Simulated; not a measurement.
# Simulated STM of Ni(110) with every third atom of each close-packed row removed, part 3 of 4

What would an STM show on Ni(110) with every third atom of each close-packed row removed at several biases?

Plane-wave DFT, PBE-D3(BJ), built-in PAW (the session's first sound run).

So far, work function, upper face (eV): step 2 (relaxation) 4.46; step 3 (images and spectra) 4.46.

### Step 4. Another functional: hamiltonian.xc = "rpbe"

This step: plane-wave DFT, RPBE, built-in PAW; Tersoff-Hamann images, but for the change named below.

The geometry is kept and the functional is RPBE; other changes against the main runs: but for the change named below files and no dispersion term, which doesn't act on the electrons.

The input, input.yaml:

```yaml
crystal:
  lattice:
    - [3.52, 0.0, 0.0]
    - [0.0, 7.4670476093, 0.0]
    - [0.0, 0.0, 21.9780317396]
  atoms:
    - { symbol: Ni, position: [0.0, 1.7e-09, 0.3867498282], spin: 0.7 }
    - { symbol: Ni, position: [0.0, 0.3333333317, 0.3867498282], spin: 0.7 }
    - { symbol: Ni, position: [0.0, 0.6666666667, 0.3867498282], spin: 0.7 }
    - { symbol: Ni, position: [0.5, 0.1666666667, 0.4433749141], spin: 0.7 }
    - { symbol: Ni, position: [0.5, 0.5000000017, 0.4433749141], spin: 0.7 }
    - { symbol: Ni, position: [0.5, 0.8333333317, 0.4433749141], spin: 0.7 }
    - { symbol: Ni, position: [0.0, -0.0016370614, 0.4974990542], spin: 0.7 }
    - { symbol: Ni, position: [0.0, 0.3349703948, 0.4974990542], spin: 0.7 }
    - { symbol: Ni, position: [0.0, 0.6666666667, 0.5005356756], spin: 0.7 }
    - { symbol: Ni, position: [0.5, 0.1666666667, 0.5561528876], spin: 0.7 }
    - { symbol: Ni, position: [0.5, 0.5015453676, 0.5552853696], spin: 0.7 }
    - { symbol: Ni, position: [0.5, 0.8317879657, 0.5552853696], spin: 0.7 }
    - { symbol: Ni, position: [0.0, 0.0024470241, 0.6048822674], spin: 0.7 }
    - { symbol: Ni, position: [0.0, 0.3308863092, 0.6048822674], spin: 0.7 }
magnetization:
  spin_polarized: true
kpoints:
  mp_grid: { grid: [18, 8, 1] }
hamiltonian:
  xc: rpbe
scf:
  occupations: { method: fermi_dirac, width: 0.05 }
  convergence: { dr2_threshold: 1.0e-09 }
  n_extra_bands: 28
efield:
  axis: 3
  dipole_correction: true
  ramp_position: 0.97
  ramp_width: 0.06
output:
  band_densities: [{ e_range: [-1.0, 0] }, { e_range: [0, 1.0] }]
  write_potential: true
  write_density: true
  volumetric_format: npy
```

Run with:

```
dft run input.yaml --threads 4 --pin off --max-ram 12288MiB --backend cpu --events-out ev --progress --plain --runs-dir out
```

Numbers of over 12 decimals in the logs are rounded to 6 here.

What it wrote:

```text
[...]
Crystal: 14 atoms, lattice volume = 577.671 Å³
Basis set: ecut = 420 eV, 11319 PW (Γ)
Bands: 154, of which v1, the nominal top of the filled ones, is band 126 counted from 1 (125 counted from 0)
Symmetry: 4 space group operations
k-points: 50 of 144
[...]
Starting moments: Σ|m| = 9.8 μB on 14 of 14 sites
[...]
SCF iter   1: F=—  HF=-81805.098663 eV  |F-HF|=—  |Δ(HF+E_count)|=         —  Δρ=2.87e-2 (↑2.87e-2 ↓2.81e-2)  dr2=1.55e1  dr2_m=3.47e0  M=12.415 μB ∫|m|=12.941 μB  β_m=1.00  ethr=3.10e-3  p=0.000 e·Å  D=6.05e-7 V/Å  ΔV_dip=-0.00 eV  dr2_dipole=1.74e-5  V_vac-E_F(+/−)=6.86/6.86 eV  ⟨swp⟩=9.3  Hψ=75889  notcnv=0  defer=678
[...]
SCF iter  21: F=-81819.152696 eV  HF=-81819.152696 eV  |F-HF|=6.26e-10  |Δ(HF+E_count)|=  7.86e-10  Δρ=3.12e-7 (↑1.39e-7 ↓3.12e-7)  dr2=8.08e-10  dr2_m=7.79e-11  M=10.122 μB ∫|m|=11.581 μB  ethr=1.00e-12  p=0.000 e·Å  D=1.32e-4 V/Å  ΔV_dip=-0.00 eV  dr2_dipole=4.78e-11  V_vac-E_F(+/−)=4.29/4.29 eV  ⟨swp⟩=14.3  Hψ=72268  notcnv=0
SCF 1 converged in 21 iterations: F = -81819.152696 eV  dr2 = 8.08e-10
[...]
SCF converged after 21 iterations
Magnetization: 10.1223 μB (131.0612 up, 120.9388 down)
Absolute magnetization: 11.5917 μB (∫|ρ↑−ρ↓|, with the PAW one-centre terms)
[...]
Per-site moments (μB) at R_I (Å): [(0.795357, 1.004058), (0.795357, 1.004058), (0.823617, 1.026719), (0.713964, 1.018130), (0.709102, 1.013033), (0.709102, 1.013033), (0.746920, 0.973611), (0.746920, 0.973611), (0.731845, 1.015933), (0.683398, 0.988989), (0.738904, 1.002781), (0.738904, 1.002781), (0.843022, 0.973611), (0.843022, 0.973611)]
Free energy (F): -81819.152696 eV
[...]
Internal energy: -81818.934342 eV  (E = F + TS)
E sigma→0 (E₀):  -81819.043519 eV
Entropy (-TS):   -0.218354 eV (-15.597 meV/atom)
Fermi energy:    1.720384 eV
Dipole field:    D = 0.000126 V/Å  (p = 0.000403 e·Å, saw-weighted, corrected)
Work function:   Φ+ = 4.2897 eV   Φ− = 4.2925 eV
[...]
--- Band table (eV; the first three rows and the last of 100) ---
  k-point 0 ↑: bands = [... 122 lower, 0.9594, 1.0086, 1.0282, 1.0416, 1.0806, 1.1107, 1.1129, 1.1492, ... 24 higher]
  k-point 1 ↑: bands = [... 122 lower, 0.9642, 1.0073, 1.0557, 1.0609, 1.0960, 1.1169, 1.2034, 1.2270, ... 24 higher]
  k-point 2 ↑: bands = [... 122 lower, 0.9833, 1.0284, 1.0305, 1.0436, 1.0762, 1.0918, 1.2339, 1.2388, ... 24 higher]
  k-point 49 ↓: bands = [... 122 lower, 1.8761, 1.9345, 1.9383, 1.9746, 1.9746, 2.0397, 2.0452, 2.1568, ... 24 higher]
--- Band densities, each state counted as filled ---
  window                                       electrons  max residual (eV)  cut levels
  e_range: [-1, 0]                 15.673611 + 21.347222             4.3e-6           0
  e_range: [0, 1]                   2.222222 + 11.097222             4.1e-4           0
```

Wall time 13 min (4 threads of Arm Neoverse V2, shared host); peak memory 8.4 GiB; 50 min of CPU time.

Numbers from this step:

| Property | Result |
| --- | --- |
| energy at zero smearing | -81819.0435 eV |
| total moment | 10.12 μB |
| work function, upper face | 4.290 eV |
| dipole along the normal | 4.03e-4 e·Å |
| decay constant at -1 V | 1.143 Å⁻¹ |
| decay constant at +1 V | 1.060 Å⁻¹ |

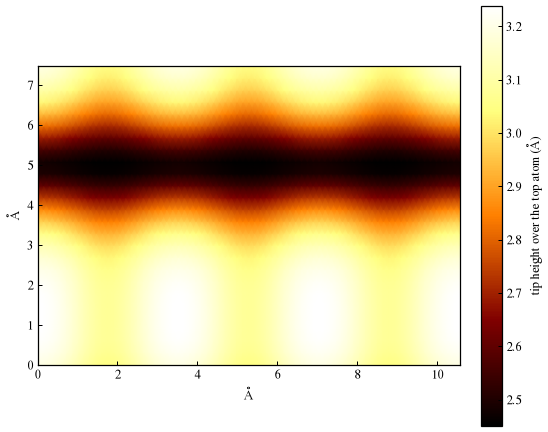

Tip height over the top atom over a1 and a2. Constant current at the density 2.279e-04 e/Å^3, sample bias -1 V. The cell is repeated, with its origin at the lower left corner.

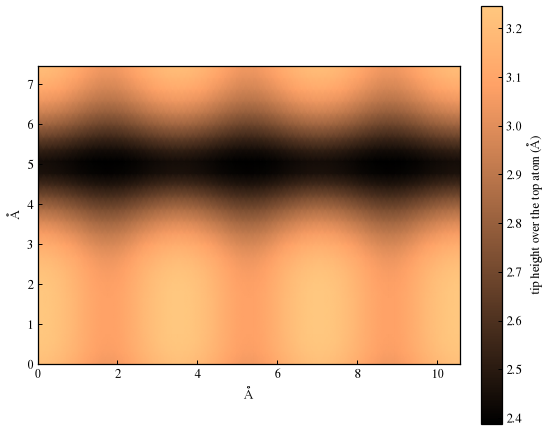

Tip height over the top atom over a1 and a2. Constant current at the density 2.409e-04 e/Å^3, sample bias -1 V, tip polarisation 0.4 along the up spin. The cell is repeated, with its origin at the lower left corner.

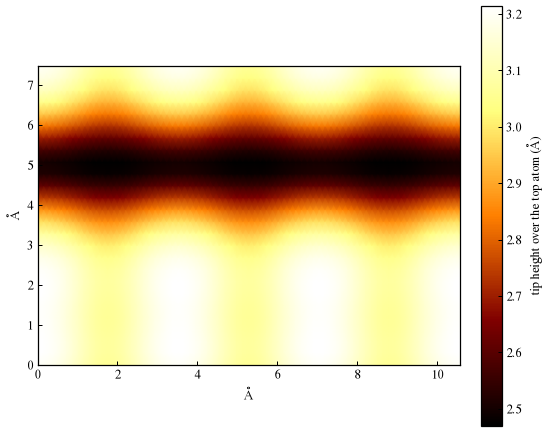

Tip height over the top atom over a1 and a2. Constant current at the density 3.125e-04 e/Å^3, sample bias +1 V. The cell is repeated, with its origin at the lower left corner.

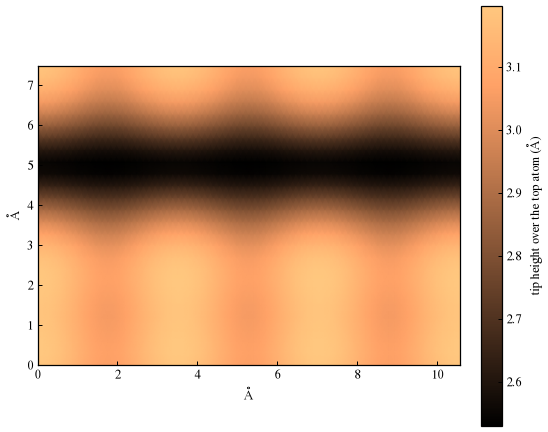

Tip height over the top atom over a1 and a2. Constant current at the density 2.660e-04 e/Å^3, sample bias +1 V, tip polarisation 0.4 along the up spin. The cell is repeated, with its origin at the lower left corner.

The work function comes to 4.29 eV, -0.17 eV from the first level.

### Step 5. Another functional: hamiltonian.xc = "r2scan"

This step: plane-wave DFT, r2SCAN, built-in PAW; Tersoff-Hamann images, but for the change named below.

The geometry is kept and the functional is r2SCAN; other changes against the main runs: but for the change named below files, cutoff 420 → 500 and no dispersion term, which doesn't act on the electrons.

Changes to input.yaml since step 4:

```diff
@@ -25,3 +25,3 @@
 hamiltonian:
-  xc: rpbe
+  xc: r2scan
 scf:
```

What it wrote:

```text
[...]
Crystal: 14 atoms, lattice volume = 577.671 Å³
Basis set: ecut = 500 eV, 14683 PW (Γ), exchange–correlation on 108×240×648 points (64 copies of the dense FFT grid, shifted against one another)
Bands: 154, of which v1, the nominal top of the filled ones, is band 126 counted from 1 (125 counted from 0)
Symmetry: 4 space group operations
k-points: 50 of 144
[...]
Starting moments: Σ|m| = 9.8 μB on 14 of 14 sites
[...]
SCF iter   1: F=—  HF=-81808.331980 eV  |F-HF|=—  |Δ(HF+E_count)|=         —  Δρ=2.65e-2 (↑2.65e-2 ↓2.11e-2)  dr2=1.59e1  dr2_τ=8.87e-2  dr2_m=2.09e0  M=11.452 μB ∫|m|=12.091 μB  β_m=1.00  ethr=3.10e-3  p=0.000 e·Å  D=2.10e-7 V/Å  ΔV_dip=-0.00 eV  dr2_dipole=5.82e-5  V_vac-E_F(+/−)=7.38/7.38 eV  ⟨swp⟩=9.4  Hψ=77845  notcnv=0  defer=656
[...]
SCF iter  34: F=-81825.117476 eV  HF=-81825.117476 eV  |F-HF|=3.49e-10  |Δ(HF+E_count)|=  4.07e-10  Δρ=2.48e-7 (↑1.97e-8 ↓2.48e-7)  dr2=5.45e-10  dr2_τ=9.22e-13  dr2_m=7.85e-11  M=11.417 μB ∫|m|=13.918 μB  ethr=1.00e-12  p=-0.033 e·Å  D=-1.04e-2 V/Å  ΔV_dip=0.23 eV  dr2_dipole=2.69e-11  V_vac-E_F(+/−)=4.43/4.20 eV  ⟨swp⟩=6.0  Hψ=41245  notcnv=0
SCF 1 converged in 34 iterations: F = -81825.117476 eV  dr2 = 5.45e-10
[...]
Symmetry: 2 space group operations
k-points: 50 of 144 (time reversal used)
[...]
SCF iter   1: F=—  HF=-81825.117476 eV  |F-HF|=—  |Δ(HF+E_count)|=         —  Δρ=2.49e-7 (↑2.19e-8 ↓2.49e-7)  dr2=5.60e-10  dr2_τ=9.20e-13  dr2_m=7.69e-11  M=11.417 μB ∫|m|=13.918 μB  ethr=1.00e-12  p=-0.033 e·Å  D=-1.04e-2 V/Å  ΔV_dip=0.23 eV  dr2_dipole=2.70e-11  V_vac-E_F(+/−)=4.43/4.20 eV  ⟨swp⟩=1.3  Hψ=58716  notcnv=0
efield: sawtooth ramp at fractional position 0.9700 (kept from the solve that this one continues, or follows in the run), width 0.0600; the density the first Hamiltonian is built on has a dipole p = -0.033 e·Å; the dipole correction subtracts the counter field D = -1.04e-2 V/Å, which shifts the + side's vacuum level by +0.23 eV against the − side's; the planar-averaged density in the ramp window peaks in size at 2.4e-6 e/Å³
[...]
SCF iter   2: F=—  HF=-81825.117476 eV  |F-HF|=—  |Δ(HF+E_count)|=   2.00e-8  Δρ=7.35e-6 (↑1.17e-6 ↓7.35e-6)  dr2=9.16e-7  dr2_τ=7.93e-10  dr2_m=5.17e-8  M=11.417 μB ∫|m|=13.918 μB  β_m=1.20  ethr=1.00e-12  p=-0.033 e·Å  D=-1.04e-2 V/Å  ΔV_dip=0.23 eV  dr2_dipole=1.53e-7  V_vac-E_F(+/−)=4.43/4.20 eV  ⟨swp⟩=2.0  Hψ=57493  notcnv=0
[...]
SCF iter   4: F=—  HF=-81825.117476 eV  |F-HF|=—  |Δ(HF+E_count)|=   1.79e-8  Δρ=1.78e-6 (↑1.44e-6 ↓1.78e-6)  dr2=1.57e-7  dr2_τ=2.28e-10  dr2_m=6.52e-10  M=11.417 μB ∫|m|=13.918 μB  β_m=1.20  ethr=1.00e-12  p=-0.033 e·Å  D=-1.04e-2 V/Å  ΔV_dip=0.23 eV  dr2_dipole=2.89e-8  V_vac-E_F(+/−)=4.43/4.20 eV  ⟨swp⟩=2.0  Hψ=54841  notcnv=0  κ⁻¹=3.1e-1(r=2)
[...]
this state was not tested for a lower state beside it, because the mixer in use, unlike msr1, does not test its closes by its own steps (another_mixer; see scf.mixing.algorithm and scf.lower_state_search)
SCF converged after 34 iterations
an eigenvalue changed by more than its tolerance at an iteration that met the thresholds in force, so the SCF went on 2 times, its first undamped step at iteration 32: the last check found none over its tolerance
Magnetization: 11.4175 μB (131.7087 up, 120.2913 down)
Absolute magnetization: 13.9300 μB (∫|ρ↑−ρ↓|, with the PAW one-centre terms)
[...]
Per-site moments (μB) at R_I (Å): [(0.956066, 1.004058), (0.956066, 1.004058), (0.990257, 1.026719), (0.774549, 1.018130), (0.778286, 1.013033), (0.778286, 1.013033), (0.823535, 0.973611), (0.823535, 0.973611), (0.814426, 1.015933), (0.784696, 0.988989), (0.849414, 1.002781), (0.849414, 1.002781), (1.044833, 0.973611), (1.044833, 0.973611)]
Free energy (F): -81825.117476 eV
[...]
Internal energy: -81825.004693 eV  (E = F + TS)
E sigma→0 (E₀):  -81825.061085 eV
Entropy (-TS):   -0.112783 eV (-8.056 meV/atom)
Fermi energy:    1.642347 eV
Dipole field:    D = -0.010380 V/Å  (p = -0.033137 e·Å, saw-weighted, corrected)
Work function:   Φ+ = 4.4306 eV   Φ− = 4.2025 eV
[...]
--- Band table (eV; the first three rows and the last of 100) ---
  k-point 0 ↑: bands = [... 122 lower, 0.5130, 0.5290, 0.5345, 0.5407, 0.5454, 0.5827, 0.5923, 0.6525, ... 24 higher]
  k-point 1 ↑: bands = [... 122 lower, 0.5030, 0.5184, 0.5247, 0.5464, 0.5501, 0.5879, 0.6860, 0.7117, ... 24 higher]
  k-point 2 ↑: bands = [... 122 lower, 0.4775, 0.4837, 0.5171, 0.5333, 0.5703, 0.6049, 0.6650, 0.7165, ... 24 higher]
  k-point 49 ↓: bands = [... 122 lower, 1.9083, 1.9378, 1.9482, 2.0059, 2.0156, 2.0910, 2.1434, 2.3433, ... 24 higher]
--- Band densities, each state counted as filled ---
  window                                       electrons  max residual (eV)  cut levels
  e_range: [-1, 0]                  3.277778 + 17.763889             3.6e-6           0
  e_range: [0, 1]                   2.013889 + 11.847222             2.0e-4           0
```

Elapsed: 49 min, on 4 threads; peak memory 11 GiB.

This step gave:

* energy at zero smearing: -81825.0611 eV
* total moment: 11.42 μB
* work function, upper face: 4.431 eV
* work function, lower face: 4.203 eV
* dipole along the normal: -0.03314 e·Å
* decay constant at -1 V: 1.189 Å⁻¹
* decay constant at +1 V: 1.115 Å⁻¹
* step between the vacuum levels: 0.2281 eV

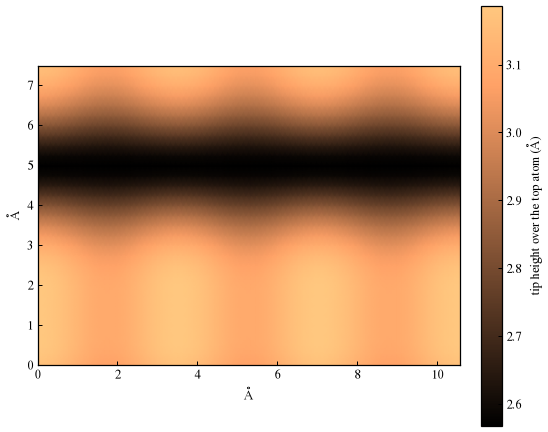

Tip height over the top atom over a1 and a2. Constant current at the density 2.076e-04 e/Å^3, sample bias -1 V. The cell is repeated, with its origin at the lower left corner.

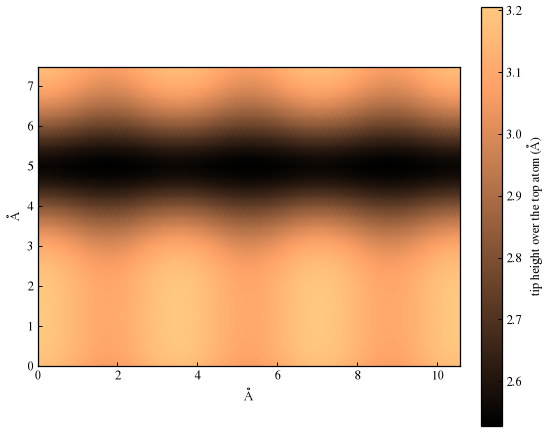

Tip height over the top atom over a1 and a2. Constant current at the density 2.075e-04 e/Å^3, sample bias -1 V, tip polarisation 0.4 along the up spin. The cell is repeated, with its origin at the lower left corner.

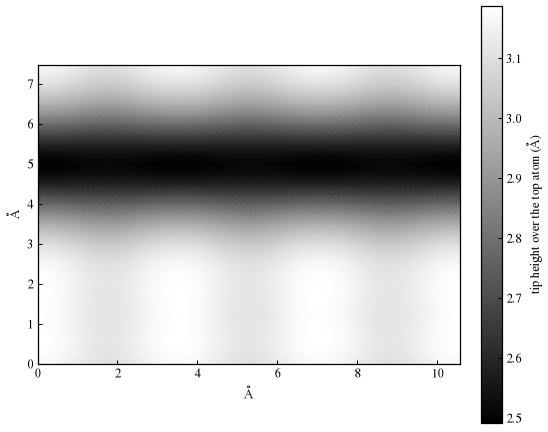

Tip height over the top atom over a1 and a2. Constant current at the density 2.227e-04 e/Å^3, sample bias +1 V. The cell is repeated, with its origin at the lower left corner.

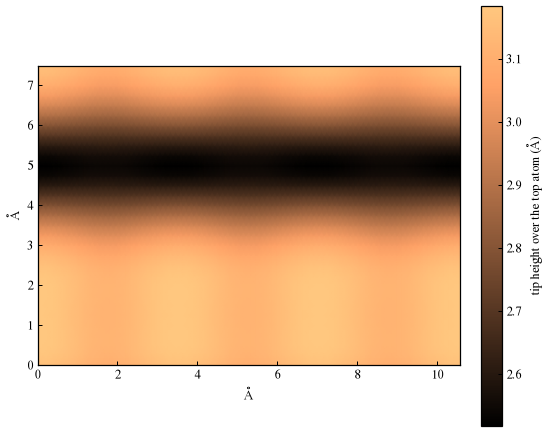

Tip height over the top atom over a1 and a2. Constant current at the density 1.949e-04 e/Å^3, sample bias +1 V, tip polarisation 0.4 along the up spin. The cell is repeated, with its origin at the lower left corner.

Site moment by atom:

```
atom  site moment (μB)
 Ni1              0.96
 Ni2              0.96
 Ni3              0.99
 Ni4              0.77
 Ni5              0.78
 Ni6              0.78
 Ni7              0.82
 Ni8              0.82
 Ni9              0.81
Ni10              0.78
Ni11              0.85
Ni12              0.85
Ni13              1.04
Ni14              1.04
```

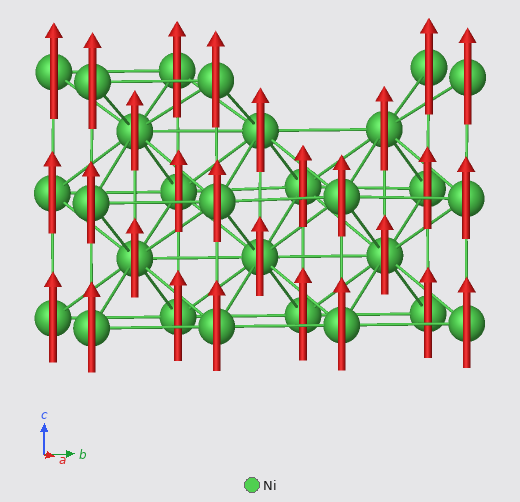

Site moment as arrows, the longest 1.04 μB. Up and down stand for the sign. Arrows give size and sign along the axis of quantisation, drawn up and down the page. Some periodic images of atoms are drawn too.

The work function comes to 4.43 eV, -0.03 eV from the first level.

[end of part 3 of 4]

[Logs are printed without paths, hosts, clocks, repeated set-up lines and the standing remarks that a program may print on its own settings, such as how far it seeks lower states.]

[Hosts, paths, dates, database ids (printed as entryN), source tags and the programs' standing remarks are cut or masked in the printed files.]
